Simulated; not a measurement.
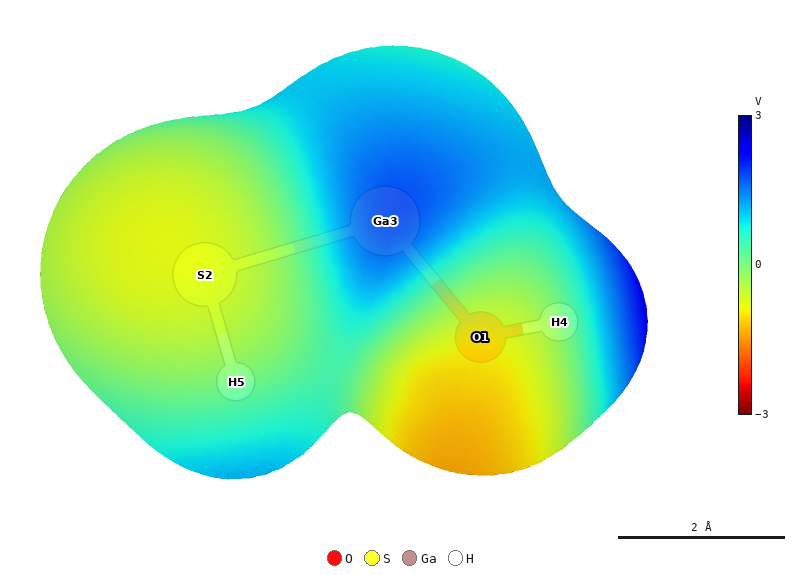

Figure. GaH₂OS (doublet). The molecular electrostatic potential painted on the density surface at 0.002 e/bohr³, seen across its widest extent; red is negative and blue positive.

Theory: UKS B3LYP/def2-SVPD.

```xyz
5

O    -0.6612   -0.8505   -0.3095
S    -1.2747    2.1749    1.1644
Ga    0.0826    0.7943   -0.0394
H    -0.1542   -1.5018   -0.8083
H    -2.2168    1.2012    1.2552
```

Describe the electrostatic potential map.

Answer. The most negative region (about −1.4 V) lies over O1, the most positive (about +2.3 V) over H4. O1 is a likely acceptor of a hydrogen bond.

The B3LYP/def2-SVPD relaxation behind this (5 atoms in its input) took 93 s (wall time) on 2 threads of Arm Neoverse V1, with a peak memory of 0.31 GiB. The host was shared, and the program was a development build.
